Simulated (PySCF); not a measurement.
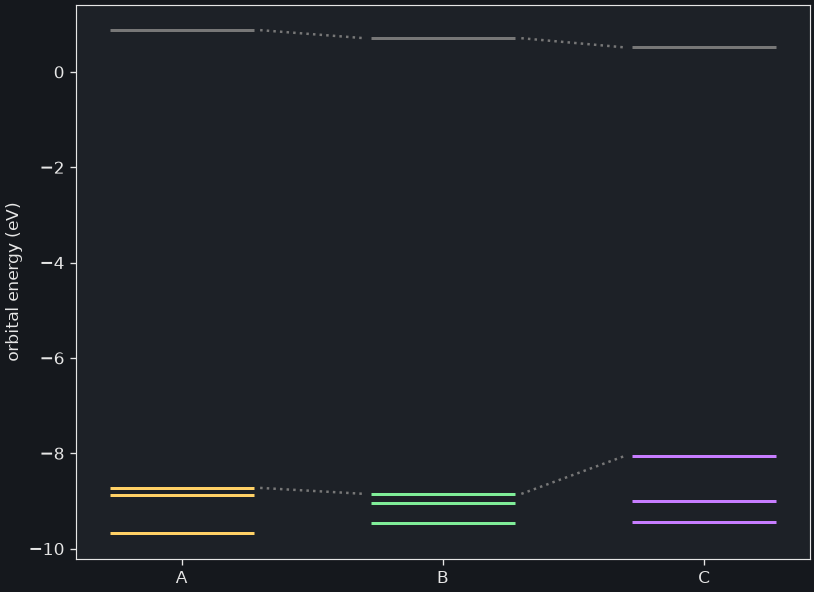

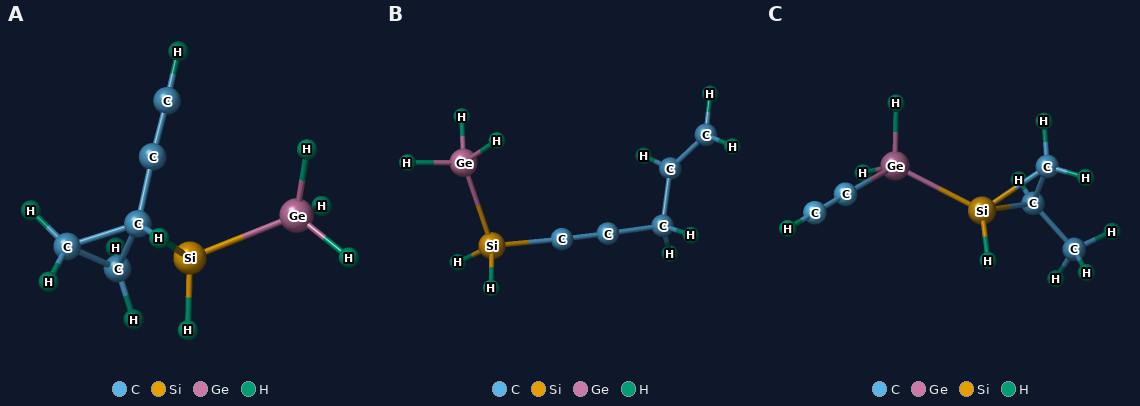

Related molecules: A is C₅H₁₀GeSi, SMILES C#CC1([SiH2][GeH3])CC1, singlet; B is C₅H₁₀GeSi, SMILES C=CCC#C[SiH2][GeH3], singlet; C is C₅H₁₀GeSi, SMILES C#[C][GeH2][Si@@H]1C[C@H]1C, singlet. Frontier orbital energies, CAM-B3LYP/def2-SVPD with PySCF, at a GFN2-xTB geometry (no frequency check); drawn are at most three filled levels and, in grey, the LUMO with any level within 0.03 eV of it; dotted lines join the HOMOs and the LUMOs.

What does the change do to the frontier levels?

Answer. From A to B the HOMO falls by 0.13 eV and the LUMO falls by 0.17 eV, so the separation goes from 9.60 to 9.56 eV. From A to C the HOMO rises by 0.68 eV and the LUMO falls by 0.36 eV, so the separation goes from 9.60 to 8.56 eV.

Limits of at least one run: empty levels above zero depend strongly on the basis; one conformer of a flexible molecule; the tight-binding geometry is rougher than a DFT one and adds to the error.

Run times: 3 timed runs behind this (TDDFT CAM-B3LYP/def2-SVPD; inputs of 17 atoms) needed 2.3 to 2.6 min of wall time each, on one thread of Intel Xeon at 2.5 GHz. The hosts were shared with other jobs.
